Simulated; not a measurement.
# C4H8O2S: energies up the ladder

The task, for C4H8O2S: energies up the ladder.

Method: the levels named in each step.

**1. The starting structure**

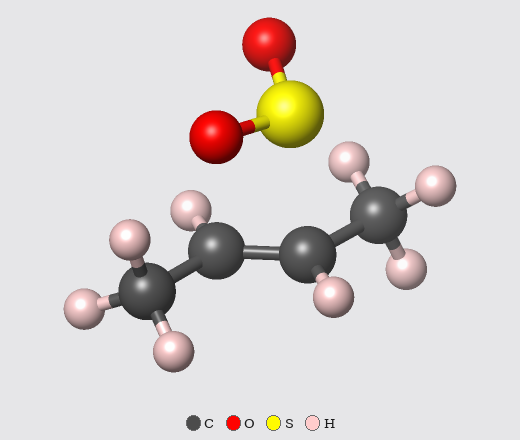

Start, viewed from a chosen angle; carbon dark grey, oxygen red, sulfur yellow, hydrogen pink.

Coordinates:

```xyz
15

C    -1.0364    0.7347    2.0307
C    -0.1152    1.1810    0.9415
C    -0.5090    1.5036   -0.2970
C     0.4093    1.9643   -1.3632
O     1.2138   -0.8665   -1.0996
S     0.3988   -1.1082    0.0689
O    -0.9172   -1.6326   -0.1915
H    -1.9608    0.3397    1.6181
H    -0.5681   -0.0319    2.6448
H    -1.2781    1.5762    2.6808
H     0.9071    1.3850    1.2397
H    -1.5394    1.3363   -0.5830
H     1.2621    2.5008   -0.9544
H     0.7951    1.0799   -1.8846
H    -0.1038    2.5862   -2.0912
```

**2. A rough first relaxation, PBE-D4/def2-SVP**

Input file input.yaml:

```yaml
crystal:
  periodic: [false, false, false]
  atoms:
    - { symbol: C, position_ang: [-1.03635, 0.73471, 2.03069] }
    - { symbol: C, position_ang: [-0.11518, 1.18102, 0.94152] }
    - { symbol: C, position_ang: [-0.50899, 1.5036, -0.297] }
    - { symbol: C, position_ang: [0.40926, 1.96431, -1.36324] }
    - { symbol: O, position_ang: [1.21381, -0.86646, -1.0996] }
    - { symbol: S, position_ang: [0.39884, -1.10824, 0.06888] }
    - { symbol: O, position_ang: [-0.91721, -1.63257, -0.19155] }
    - { symbol: H, position_ang: [-1.96083, 0.33965, 1.6181] }
    - { symbol: H, position_ang: [-0.56812, -0.03191, 2.64477] }
    - { symbol: H, position_ang: [-1.2781, 1.57623, 2.68076] }
    - { symbol: H, position_ang: [0.90708, 1.38497, 1.23971] }
    - { symbol: H, position_ang: [-1.53945, 1.33631, -0.58301] }
    - { symbol: H, position_ang: [1.26211, 2.5008, -0.95438] }
    - { symbol: H, position_ang: [0.79508, 1.07994, -1.88457] }
    - { symbol: H, position_ang: [-0.10377, 2.58617, -2.09121] }
basis:
  gaussian: { orbitals: def2-SVP }
hamiltonian:
  xc: pbe
  dispersion: d4
relax:
  f_tol: 0.03
  max_steps: 200
```

Launch:

```console
$ dft run input.yaml --threads 4 --pin off --max-ram 10240MiB --backend cpu --events-out ev --progress --plain --runs-dir out
```

Standard output:

```text
Warning: RAYON_NUM_THREADS=4 ignored (pool sized by the plan → 4); use --threads N
The last accepted step is kept in <dir> (removed where the run ends without a failure and the disk answers)
Engine: dft, x86_64-unknown-linux-gnu
Functional definition: PBE
  parameter kappa = 0.804
  parameter beta = 0.06672455060314922
  exchange = pbe_x(kappa = kappa, mu = beta*pi^2/3)
  correlation = pbe_c(beta = beta)
1587 factors; their error is unknown
mean field evaluation 1: about -19160.7518 eV, gradient 9.8e1 eV
mean field evaluation 2: about -19105.7565 eV, gradient 1.9e2 eV
mean field evaluation 4: about -19180.8942 eV, gradient 2.1e1 eV
mean field evaluation 8: about -19181.8401 eV, gradient 2.0e-1 eV
mean field evaluation 16: about -19181.7585 eV, gradient 7.7e-4 eV
mean field -19181.75846128 eV, -704.9166215892 hartree, gradient 5.3e-5 eV, S^2 0.000000; 0 other end points of the search recorded, 0 dependent functions left out
the calculation of the forces begins
reference -19181.75849457 eV, -704.9166228124 hartree; 32, 32 occupied and 110, 110 virtual orbitals, 1587 factors
relax step   1: F+E_penalty+E_count = -19182.14293290 eV  Δ(F+E_penalty+E_count) = +0.000e0 eV  max|allowed force component| = 2.958e0 eV/Å  Δτ_max = 0.0000 Å  (32 SCF iters, accepted)
these checks for a lower state are left out or cut short: starts, cluster_reference, orbital_swaps, neighbouring_geometries, increment
1587 factors; their error is unknown
mean field -19182.08208448 eV, -704.9285145225 hartree, gradient 6.9e-6 eV, S^2 0.000000; 0 other end points of the search recorded, 0 dependent functions left out
the calculation of the forces begins
reference -19182.08211779 eV, -704.9285157467 hartree; 32, 32 occupied and 110, 110 virtual orbitals, 1587 factors
relax step   2: F+E_penalty+E_count = -19182.44510885 eV  Δ(F+E_penalty+E_count) = -3.022e-1 eV  max|allowed force component| = 1.432e0 eV/Å  Δτ_max = 0.1948 Å  (35 SCF iters, accepted)
these checks for a lower state are left out or cut short: starts, cluster_reference, orbital_swaps, neighbouring_geometries, increment
1587 factors; their error is unknown
mean field evaluation 32: about -19182.1449 eV, gradient 3.0e-1 eV
mean field -19182.14511178 eV, -704.9308307331 hartree, gradient 2.5e-5 eV, S^2 0.000000; 0 other end points of the search recorded, 0 dependent functions left out
the calculation of the forces begins
reference -19182.14514531 eV, -704.9308319651 hartree; 32, 32 occupied and 110, 110 virtual orbitals, 1587 factors
relax step   3: F+E_penalty+E_count = -19182.49971292 eV  Δ(F+E_penalty+E_count) = -5.460e-2 eV  max|allowed force component| = 5.246e-1 eV/Å  Δτ_max = 0.1173 Å  (41 SCF iters, accepted)
[... from here on, the SCF cycles and remarks between the steps are left out ...]
relax step   4: F+E_penalty+E_count = -19182.40168263 eV  Δ(F+E_penalty+E_count) = +9.803e-2 eV  max|allowed force component| = 1.816e0 eV/Å  Δτ_max = 0.1913 Å  (40 SCF iters, rejected (line search))
relax step   5: F+E_penalty+E_count = -19182.52808968 eV  Δ(F+E_penalty+E_count) = -2.838e-2 eV  max|allowed force component| = 3.765e-1 eV/Å  Δτ_max = 0.0956 Å  (34 SCF iters, accepted)
relax step   6: F+E_penalty+E_count = -19182.53732358 eV  Δ(F+E_penalty+E_count) = -9.234e-3 eV  max|allowed force component| = 1.205e-1 eV/Å  Δτ_max = 0.0841 Å  (34 SCF iters, accepted)
relax step   7: F+E_penalty+E_count = -19182.54285465 eV  Δ(F+E_penalty+E_count) = -5.531e-3 eV  max|allowed force component| = 1.697e-1 eV/Å  Δτ_max = 0.0862 Å  (33 SCF iters, accepted)
relax step   8: F+E_penalty+E_count = -19182.54590601 eV  Δ(F+E_penalty+E_count) = -3.051e-3 eV  max|allowed force component| = 8.818e-2 eV/Å  Δτ_max = 0.0483 Å  (34 SCF iters, accepted)
relax step   9: F+E_penalty+E_count = -19182.54757730 eV  Δ(F+E_penalty+E_count) = -1.671e-3 eV  max|allowed force component| = 1.852e-1 eV/Å  Δτ_max = 0.1072 Å  (34 SCF iters, accepted)
relax step  10: F+E_penalty+E_count = -19182.52525344 eV  Δ(F+E_penalty+E_count) = +2.232e-2 eV  max|allowed force component| = 5.103e-1 eV/Å  Δτ_max = 0.1199 Å  (34 SCF iters, rejected (line search))
relax step  11: F+E_penalty+E_count = -19182.55123113 eV  Δ(F+E_penalty+E_count) = -3.654e-3 eV  max|allowed force component| = 8.247e-2 eV/Å  Δτ_max = 0.0600 Å  (34 SCF iters, accepted)
relax step  12: F+E_penalty+E_count = -19182.55216367 eV  Δ(F+E_penalty+E_count) = -9.325e-4 eV  max|allowed force component| = 1.650e-1 eV/Å  Δτ_max = 0.0563 Å  (34 SCF iters, accepted)
relax step  13: F+E_penalty+E_count = -19182.55244209 eV  Δ(F+E_penalty+E_count) = -2.784e-4 eV  max|allowed force component| = 1.448e-1 eV/Å  Δτ_max = 0.0357 Å  (34 SCF iters, accepted)
relax step  14: F+E_penalty+E_count = -19182.55290319 eV  Δ(F+E_penalty+E_count) = -4.611e-4 eV  max|allowed force component| = 1.061e-1 eV/Å  Δτ_max = 0.0050 Å  (36 SCF iters, accepted)
relax step  15: F+E_penalty+E_count = -19182.55331361 eV  Δ(F+E_penalty+E_count) = -4.104e-4 eV  max|allowed force component| = 5.473e-2 eV/Å  Δτ_max = 0.0302 Å  (34 SCF iters, accepted)
relax step  16: F+E_penalty+E_count = -19182.55345470 eV  Δ(F+E_penalty+E_count) = -1.411e-4 eV  max|allowed force component| = 4.017e-2 eV/Å  Δτ_max = 0.0119 Å  (35 SCF iters, accepted)
relax step  17: F+E_penalty+E_count = -19182.55379452 eV  Δ(F+E_penalty+E_count) = -3.398e-4 eV  max|allowed force component| = 3.717e-2 eV/Å  Δτ_max = 0.0504 Å  (34 SCF iters, accepted)
relax step  18: F+E_penalty+E_count = -19182.55345267 eV  Δ(F+E_penalty+E_count) = +3.418e-4 eV  max|allowed force component| = 2.047e-1 eV/Å  Δτ_max = 0.0997 Å  (34 SCF iters, rejected (line search))
relax step  19: F+E_penalty+E_count = -19182.55180745 eV  Δ(F+E_penalty+E_count) = +1.987e-3 eV  max|allowed force component| = 1.351e-1 eV/Å  Δτ_max = 0.0396 Å  (34 SCF iters, rejected (line search))
relax step  20: F+E_penalty+E_count = -19182.55397109 eV  Δ(F+E_penalty+E_count) = -1.766e-4 eV  max|allowed force component| = 2.204e-2 eV/Å  Δτ_max = 0.0198 Å  (35 SCF iters, accepted)
relax step  21: F+E_penalty+E_count = -19182.55401297 eV  Δ(F+E_penalty+E_count) = -4.188e-5 eV  max|allowed force component| = 1.475e-1 eV/Å  Δτ_max = 0.0976 Å  (33 SCF iters, accepted)
relax step  22: F+E_penalty+E_count = -19182.55435533 eV  Δ(F+E_penalty+E_count) = -3.424e-4 eV  max|allowed force component| = 7.491e-2 eV/Å  Δτ_max = 0.0092 Å  (35 SCF iters, accepted)
relax step  23: F+E_penalty+E_count = -19182.55454856 eV  Δ(F+E_penalty+E_count) = -1.932e-4 eV  max|allowed force component| = 7.012e-2 eV/Å  Δτ_max = 0.0237 Å  (35 SCF iters, accepted)
relax step  24: F+E_penalty+E_count = -19182.55466024 eV  Δ(F+E_penalty+E_count) = -1.117e-4 eV  max|allowed force component| = 4.233e-2 eV/Å  Δτ_max = 0.0305 Å  (34 SCF iters, accepted)
relax step  25: F+E_penalty+E_count = -19182.55503640 eV  Δ(F+E_penalty+E_count) = -3.762e-4 eV  max|allowed force component| = 1.948e-2 eV/Å  Δτ_max = 0.0364 Å  (34 SCF iters, accepted)
relax step  26: F+E_penalty+E_count = -19182.55491598 eV  Δ(F+E_penalty+E_count) = +1.204e-4 eV  max|allowed force component| = 1.732e-1 eV/Å  Δτ_max = 0.1172 Å  (34 SCF iters, rejected (line search))
relax step  27: F+E_penalty+E_count = -19182.55540787 eV  Δ(F+E_penalty+E_count) = -3.715e-4 eV  max|allowed force component| = 6.223e-2 eV/Å  Δτ_max = 0.0562 Å  (34 SCF iters, accepted)
relax step  28: F+E_penalty+E_count = -19182.55526734 eV  Δ(F+E_penalty+E_count) = +1.405e-4 eV  max|allowed force component| = 1.807e-1 eV/Å  Δτ_max = 0.0980 Å  (34 SCF iters, rejected (line search))
relax step  29: F+E_penalty+E_count = -19182.55568985 eV  Δ(F+E_penalty+E_count) = -2.820e-4 eV  max|allowed force component| = 5.593e-2 eV/Å  Δτ_max = 0.0488 Å  (34 SCF iters, accepted)
relax step  30: F+E_penalty+E_count = -19182.55542211 eV  Δ(F+E_penalty+E_count) = +2.677e-4 eV  max|allowed force component| = 8.410e-2 eV/Å  Δτ_max = 0.0488 Å  (34 SCF iters, rejected (line search))
relax step  31: F+E_penalty+E_count = -19182.55603433 eV  Δ(F+E_penalty+E_count) = -3.445e-4 eV  max|allowed force component| = 4.849e-2 eV/Å  Δτ_max = 0.0240 Å  (35 SCF iters, accepted)
relax step  32: F+E_penalty+E_count = -19182.55626697 eV  Δ(F+E_penalty+E_count) = -2.326e-4 eV  max|allowed force component| = 4.988e-2 eV/Å  Δτ_max = 0.0244 Å  (35 SCF iters, accepted)
relax step  33: F+E_penalty+E_count = -19182.55658952 eV  Δ(F+E_penalty+E_count) = -3.225e-4 eV  max|allowed force component| = 6.543e-2 eV/Å  Δτ_max = 0.0370 Å  (34 SCF iters, accepted)
relax step  34: F+E_penalty+E_count = -19182.55690531 eV  Δ(F+E_penalty+E_count) = -3.158e-4 eV  max|allowed force component| = 1.329e-1 eV/Å  Δτ_max = 0.0555 Å  (34 SCF iters, accepted)
relax step  35: F+E_penalty+E_count = -19182.55726715 eV  Δ(F+E_penalty+E_count) = -3.618e-4 eV  max|allowed force component| = 1.322e-1 eV/Å  Δτ_max = 0.0374 Å  (34 SCF iters, accepted)
relax step  36: F+E_penalty+E_count = -19182.55800465 eV  Δ(F+E_penalty+E_count) = -7.375e-4 eV  max|allowed force component| = 1.185e-1 eV/Å  Δτ_max = 0.0678 Å  (33 SCF iters, accepted)
relax step  37: F+E_penalty+E_count = -19182.55029563 eV  Δ(F+E_penalty+E_count) = +7.709e-3 eV  max|allowed force component| = 6.593e-1 eV/Å  Δτ_max = 0.1678 Å  (41 SCF iters, rejected (line search))
relax step  38: F+E_penalty+E_count = -19182.53313735 eV  Δ(F+E_penalty+E_count) = +2.487e-2 eV  max|allowed force component| = 8.925e-1 eV/Å  Δτ_max = 0.0288 Å  (34 SCF iters, rejected (line search))
relax step  39: F+E_penalty+E_count = -19182.55858064 eV  Δ(F+E_penalty+E_count) = -5.760e-4 eV  max|allowed force component| = 6.158e-2 eV/Å  Δτ_max = 0.0142 Å  (35 SCF iters, accepted)
relax step  40: F+E_penalty+E_count = -19182.55947699 eV  Δ(F+E_penalty+E_count) = -8.964e-4 eV  max|allowed force component| = 1.561e-1 eV/Å  Δτ_max = 0.0927 Å  (33 SCF iters, accepted)
relax step  41: F+E_penalty+E_count = -19182.55838747 eV  Δ(F+E_penalty+E_count) = +1.090e-3 eV  max|allowed force component| = 4.391e-1 eV/Å  Δτ_max = 0.1392 Å  (33 SCF iters, rejected (line search))
relax step  42: F+E_penalty+E_count = -19182.56083116 eV  Δ(F+E_penalty+E_count) = -1.354e-3 eV  max|allowed force component| = 4.778e-2 eV/Å  Δτ_max = 0.0695 Å  (34 SCF iters, accepted)
relax step  43: F+E_penalty+E_count = -19182.56129926 eV  Δ(F+E_penalty+E_count) = -4.681e-4 eV  max|allowed force component| = 9.591e-2 eV/Å  Δτ_max = 0.0695 Å  (35 SCF iters, accepted)
relax step  44: F+E_penalty+E_count = -19182.56213773 eV  Δ(F+E_penalty+E_count) = -8.385e-4 eV  max|allowed force component| = 2.595e-1 eV/Å  Δτ_max = 0.0892 Å  (34 SCF iters, accepted)
relax step  45: F+E_penalty+E_count = -19182.56449223 eV  Δ(F+E_penalty+E_count) = -2.354e-3 eV  max|allowed force component| = 8.457e-2 eV/Å  Δτ_max = 0.1602 Å  (33 SCF iters, accepted)
relax step  46: F+E_penalty+E_count = -19182.56496899 eV  Δ(F+E_penalty+E_count) = -4.768e-4 eV  max|allowed force component| = 4.535e-2 eV/Å  Δτ_max = 0.0211 Å  (34 SCF iters, accepted)
relax step  47: F+E_penalty+E_count = -19182.56435007 eV  Δ(F+E_penalty+E_count) = +6.189e-4 eV  max|allowed force component| = 2.889e-1 eV/Å  Δτ_max = 0.1261 Å  (33 SCF iters, rejected (line search))
relax step  48: F+E_penalty+E_count = -19182.56549926 eV  Δ(F+E_penalty+E_count) = -5.303e-4 eV  max|allowed force component| = 8.419e-2 eV/Å  Δτ_max = 0.0630 Å  (33 SCF iters, accepted)
relax step  49: F+E_penalty+E_count = -19182.56652229 eV  Δ(F+E_penalty+E_count) = -1.023e-3 eV  max|allowed force component| = 1.213e-1 eV/Å  Δτ_max = 0.0696 Å  (34 SCF iters, accepted)
relax step  50: F+E_penalty+E_count = -19182.56559528 eV  Δ(F+E_penalty+E_count) = +9.270e-4 eV  max|allowed force component| = 1.587e-1 eV/Å  Δτ_max = 0.0433 Å  (34 SCF iters, rejected (line search))
relax step  51: F+E_penalty+E_count = -19182.56728695 eV  Δ(F+E_penalty+E_count) = -7.647e-4 eV  max|allowed force component| = 3.637e-2 eV/Å  Δτ_max = 0.0211 Å  (34 SCF iters, accepted)
relax step  52: F+E_penalty+E_count = -19182.56747953 eV  Δ(F+E_penalty+E_count) = -1.926e-4 eV  max|allowed force component| = 1.843e-2 eV/Å  Δτ_max = 0.0240 Å  (34 SCF iters, accepted)
relax step  53: F+E_penalty+E_count = -19182.56763877 eV  Δ(F+E_penalty+E_count) = -1.592e-4 eV  max|allowed force component| = 1.249e-1 eV/Å  Δτ_max = 0.0827 Å  (32 SCF iters, accepted)
relax step  54: F+E_penalty+E_count = -19182.56788849 eV  Δ(F+E_penalty+E_count) = -2.497e-4 eV  max|allowed force component| = 3.772e-2 eV/Å  Δτ_max = 0.0194 Å  (36 SCF iters, accepted)
these checks for a lower state are left out or cut short: starts, cluster_reference, orbital_swaps, neighbouring_geometries, increment
1587 factors; their error is unknown
mean field -19182.21775950 eV, -704.9335004873 hartree, gradient 1.5e-5 eV, S^2 0.000000; 0 other end points of the search recorded, 0 dependent functions left out
the calculation of the forces begins
reference -19182.21779312 eV, -704.9335017229 hartree; 32, 32 occupied and 110, 110 virtual orbitals, 1587 factors
relax step  55: F+E_penalty+E_count = -19182.56798099 eV  Δ(F+E_penalty+E_count) = -9.250e-5 eV  max|allowed force component| = 1.378e-2 eV/Å  Δτ_max = 0.0164 Å  (35 SCF iters, accepted)
1587 factors; their error is unknown
mean field evaluation 416: about -19182.2178 eV, gradient 4.8e-2 eV
mean field -19182.21775950 eV, -704.9335004873 hartree, gradient 2.6e-5 eV, S^2 0.000000; 1 other end points of the search recorded, 0 dependent functions left out
the calculation of the forces begins
reference -19182.21779312 eV, -704.9335017229 hartree; 32, 32 occupied and 110, 110 virtual orbitals, 1587 factors
Total energy: -19182.56801461 eV, -704.9463721253 hartree
Atom 0 at    -1.218681     0.776112     1.947785 Å, force    -0.005095     0.005403     0.002905 eV/Å
Atom 1 at    -0.229329     1.341261     0.981302 Å, force    -0.001559    -0.003183     0.005149 eV/Å
Atom 2 at    -0.452026     1.544878    -0.341150 Å, force     0.003572     0.000285     0.001235 eV/Å
Atom 3 at     0.535251     2.079458    -1.328673 Å, force    -0.001305    -0.002198     0.000078 eV/Å
Atom 4 at     0.154709    -1.416428    -1.600329 Å, force    -0.000123    -0.000872     0.007854 eV/Å
Atom 5 at     0.756718    -1.212194    -0.253342 Å, force    -0.006002    -0.006336     0.006190 eV/Å
Atom 6 at     0.142966    -1.936504     0.895413 Å, force     0.006290     0.007103    -0.013778 eV/Å
Atom 7 at    -2.220368     0.654871     1.490365 Å, force    -0.000352     0.000232     0.000736 eV/Å
Atom 8 at    -0.884010    -0.226722     2.297523 Å, force     0.003207    -0.000950    -0.004231 eV/Å
Atom 9 at    -1.315383     1.415928     2.850175 Å, force     0.000835    -0.001368    -0.002059 eV/Å
Atom 10 at     0.768358     1.600430     1.386014 Å, force     0.000971     0.000790     0.000625 eV/Å
Atom 11 at    -1.447867     1.276376    -0.742649 Å, force     0.000450     0.000102    -0.003401 eV/Å
Atom 12 at     1.505739     2.332084    -0.857006 Å, force    -0.000431     0.000796     0.000337 eV/Å
Atom 13 at     0.716909     1.330616    -2.130823 Å, force    -0.000743     0.000877    -0.001932 eV/Å
Atom 14 at     0.145195     2.988366    -1.834733 Å, force     0.000285    -0.000679     0.000294 eV/Å
Dipole moment:     0.175241     0.508443     0.106820 e Å
```

Wall time 3.6 min (4 threads of Intel Xeon at 2.50GHz (Skylake/Cascade Lake), shared host); peak memory 0.21 GiB.

Step by step:

```
step  energy from step 1 (eV)  largest force component (eV/Å)
   1                   0.0000                          2.9583
   2                  -0.3022                          1.4319
   3                  -0.3568                          0.5246
   4                  -0.2588                          1.8164
   5                  -0.3852                          0.3765
   6                  -0.3944                          0.1205
   7                  -0.3999                          0.1697
   8                  -0.4030                          0.0882
   9                  -0.4046                          0.1852
  10                  -0.3823                          0.5103
  11                  -0.4083                          0.0825
  12                  -0.4092                          0.1650
  13                  -0.4095                          0.1448
  14                  -0.4100                          0.1061
  15                  -0.4104                          0.0547
  16                  -0.4105                          0.0402
  17                  -0.4109                          0.0372
  18                  -0.4105                          0.2047
  19                  -0.4089                          0.1351
  20                  -0.4110                          0.0220
  21                  -0.4111                          0.1475
  22                  -0.4114                          0.0749
  23                  -0.4116                          0.0701
  24                  -0.4117                          0.0423
  25                  -0.4121                          0.0195
  26                  -0.4120                          0.1732
  27                  -0.4125                          0.0622
  28                  -0.4123                          0.1807
  29                  -0.4128                          0.0559
  30                  -0.4125                          0.0841
  31                  -0.4131                          0.0485
  32                  -0.4133                          0.0499
  33                  -0.4137                          0.0654
  34                  -0.4140                          0.1329
  35                  -0.4143                          0.1322
  36                  -0.4151                          0.1185
  37                  -0.4074                          0.6593
  38                  -0.3902                          0.8925
  39                  -0.4156                          0.0616
  40                  -0.4165                          0.1561
  41                  -0.4155                          0.4391
  42                  -0.4179                          0.0478
  43                  -0.4184                          0.0959
  44                  -0.4192                          0.2595
  45                  -0.4216                          0.0846
  46                  -0.4220                          0.0454
  47                  -0.4214                          0.2889
  48                  -0.4226                          0.0842
  49                  -0.4236                          0.1213
  50                  -0.4227                          0.1587
  51                  -0.4244                          0.0364
  52                  -0.4245                          0.0184
  53                  -0.4247                          0.1249
  54                  -0.4250                          0.0377
  55                  -0.4250                          0.0138
```

Step 1 is the start. Steps 4, 10, 18, 19, 26, 28, 30, 37 and more were tried and not accepted.

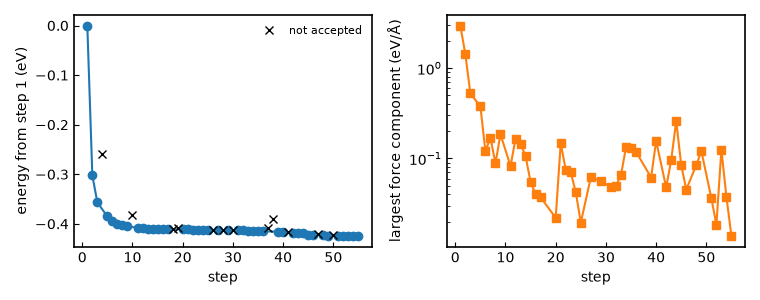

Energy and largest force along the relaxation.

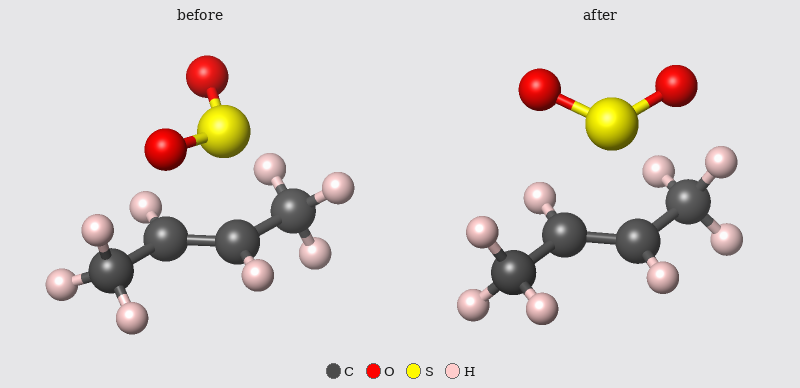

Before and after, at one scale.

Before: Bond lengths: C1–C2 1.495 Å, C2–C3 1.339 Å, C3–C4 1.481 Å, O5–S6 1.445 Å, S6–O7 1.440 Å, C1–H8 1.087 Å, C1–H9 1.088 Å, C1–H10 1.090 Å, C2–H11 1.084 Å, C3–H12 1.082 Å, C4–H13 1.087 Å, C4–H14 1.097 Å, C4–H15 1.086 Å. Angles (14 of 19 angles, heavy atoms first): C1–C2–C3 124.4°, C2–C3–C4 124.0°, O5–S6–O7 115.5°, C1–C2–H11 115.9°, C3–C2–H11 119.1°, C2–C1–H8 110.9°, C2–C1–H9 110.9°, C2–C1–H10 109.9°, C2–C3–H12 119.2°, C4–C3–H12 116.6°, C3–C4–H13 111.7°, C3–C4–H14 108.0°, C3–C4–H15 111.6°, H8–C1–H9 108.9°.

After: Bond lengths: C1–C2 1.494 Å, C2–C3 1.356 Å, C3–C4 1.495 Å, O5–S6 1.489 Å, S6–O7 1.490 Å, C1–H8 1.108 Å, C1–H9 1.114 Å, C1–H10 1.110 Å, C2–H11 1.107 Å, C3–H12 1.107 Å, C4–H13 1.108 Å, C4–H14 1.112 Å, C4–H15 1.111 Å. Angles (14 of 19 angles, heavy atoms first): C1–C2–C3 125.4°, C2–C3–C4 126.1°, O5–S6–O7 117.6°, C1–C2–H11 116.7°, C3–C2–H11 118.0°, C2–C1–H8 111.9°, C2–C1–H9 110.2°, C2–C1–H10 111.4°, C2–C3–H12 117.7°, C4–C3–H12 116.2°, C3–C4–H13 112.2°, C3–C4–H14 110.1°, C3–C4–H15 111.2°, H8–C1–H9 107.6°.

[end of part 1 of 4]
